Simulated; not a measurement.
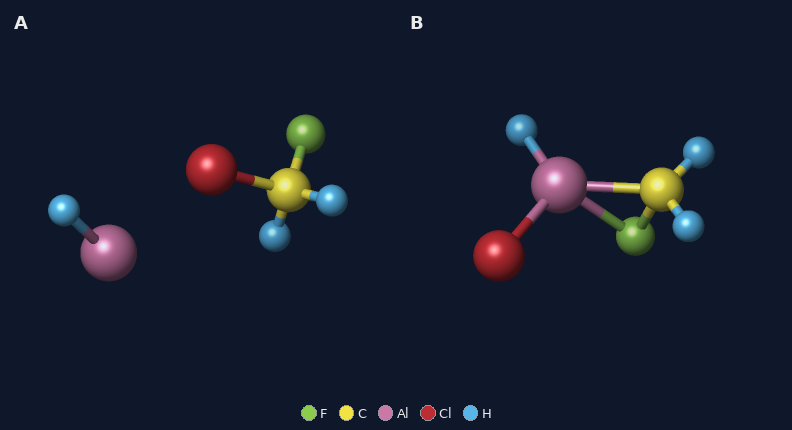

2 stationary structures of one formula. Geometries: PBE0-D4/def2-TZVP. Electronic energies: RHF-CCSD(T) (frozen core)/def2-TZVPP, without zero-point energy. No frequency run is at hand to confirm each as a minimum. Each is one conformer, not always the lowest.

> Which structure is the most stable?

B is lowest (C1); A lies 70.6 kcal/mol above it (C1).

Give E(B) − E(A) in kcal/mol at these levels too: PBE0-D4/def2-TZVPP; r2SCAN-D4/def2-TZVPP; B3LYP-D4/def2-TZVPP; ωB97M-V/def2-TZVPP; PBE0-D4/def2-TZVP; PBE-D4/def2-TZVPP; RHF-CCSD(T) (frozen core)/def2-TZVPP.

```json
{"level": "PBE0-D4/def2-TZVPP", "E(B) − E(A) (kcal/mol)": "−67.9"}
{"level": "r2SCAN-D4/def2-TZVPP", "E(B) − E(A) (kcal/mol)": "−74.9"}
{"level": "B3LYP-D4/def2-TZVPP", "E(B) − E(A) (kcal/mol)": "−68.6"}
{"level": "ωB97M-V/def2-TZVPP", "E(B) − E(A) (kcal/mol)": "−70.3"}
{"level": "PBE0-D4/def2-TZVP", "E(B) − E(A) (kcal/mol)": "−67.8"}
{"level": "PBE-D4/def2-TZVPP", "E(B) − E(A) (kcal/mol)": "−65.0"}
{"level": "RHF-CCSD(T) (frozen core)/def2-TZVPP", "E(B) − E(A) (kcal/mol)": "−70.6"}
```

Time and hardware: 14 timed runs behind this (inputs of 7 atoms) needed 1.9 to 51 s of wall time each (median 4.4 s), on 2 threads of Arm Neoverse V2. The hosts were shared with other jobs. The program was a development build.
